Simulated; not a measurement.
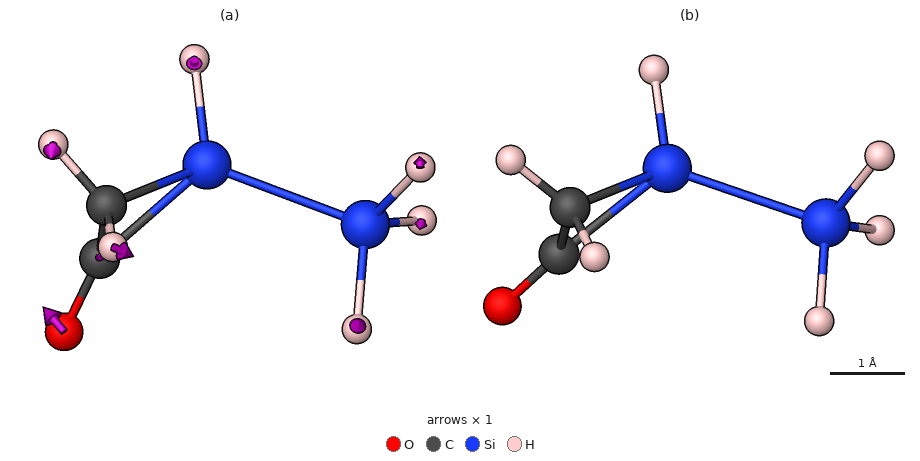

The structure of C2H6OSi2 before (left) and after (right) a relaxation, at one scale. The purple arrows give the displacements, at their true length.

Style: ball-and-stick. Shown face on.

The start comes from PBE-D4/def2-SVP.

Computed with RKS PBE0-D4/def2-TZVP.

Input
```yaml
crystal:
  periodic: [false, false, false]
  atoms:
    - {symbol: O, position_ang: [-2.568844, -1.130939, -0.273182]}
    - {symbol: C, position_ang: [-1.693301, -0.340803, -0.511694]}
    - {symbol: C, position_ang: [-1.328332, 1.063587, -0.207346]}
    - {symbol: Si, position_ang: [0.197080, 0.006893, -0.822707]}
    - {symbol: Si, position_ang: [1.728852, -0.732237, 0.777968]}
    - {symbol: H, position_ang: [-1.554232, 1.487861, 0.790973]}
    - {symbol: H, position_ang: [-1.592930, 1.759535, -1.029953]}
    - {symbol: H, position_ang: [0.728303, 0.538869, -2.125501]}
    - {symbol: H, position_ang: [0.945810, -1.130075, 1.999436]}
    - {symbol: H, position_ang: [2.490122, -1.924572, 0.266613]}
    - {symbol: H, position_ang: [2.712772, 0.344782, 1.155792]}
basis:
  gaussian: {orbitals: def2-TZVP}
hamiltonian: {xc: pbe0, dispersion: d4}
relax: {f_tol: 0.005, max_steps: 150}
```

Summarise the run.

Answer. O1 moves most after the best rigid fit: 0.49 Å. By element the largest moves are O 0.49 Å, H 0.37 Å, C 0.08 Å, Si 0.08 Å. Among the contacts that change: C2–Si4 1.947 → 1.892 Å, C3–Si4 1.955 → 1.911 Å, Si5–H11 1.507 → 1.487 Å, Si4–H8 1.504 → 1.485 Å. Among the angles between lasting bonds that change: Si4–C3–H7 107.0° → 123.4°, Si4–C3–H6 130.5° → 116.0°, C2–Si4–H8 123.0° → 116.8°. Among other motions, torsion angles change about C2–C3 by about 30°. After 23 accepted moves (24 points after the start) the energy has fallen by 0.071 eV. Largest force component: 0.97 eV/Å at the start, 0.0032 eV/Å at the end. The line search rejected the trial step at point 3 of the run, counted from 0. The run took about 6 core-minutes on a shared host.
